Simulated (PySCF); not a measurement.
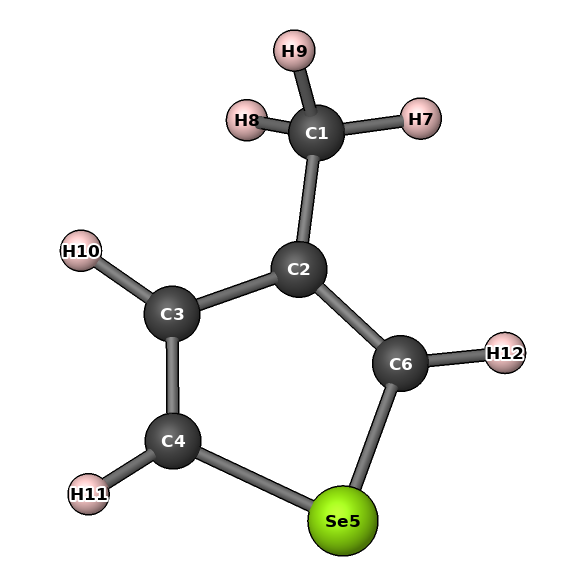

The questions are on isotropic NMR shieldings of the H atoms. The geometry was computed by an optimisation with PBE0-D3(BJ)/def2-SVP. No frequency run is at hand to confirm it as a minimum. Level of theory: GIAO ωB97X-D/pcSseg-2 NMR shielding, non-relativistic, gas phase (PySCF 2.14.0).

List the isotropic NMR shieldings of the H atoms.

| atom | σ (ppm) |
| --- | --- |
| H7 | 29.10 |
| H8 | 29.00 |
| H9 | 29.00 |
| H10 | 24.25 |
| H11 | 23.55 |
| H12 | 23.99 |

The wB97X-D/pcSseg-2 NMR shielding run behind this (12 atoms in its input) took 87 s of wall time on one thread (processor not recorded).
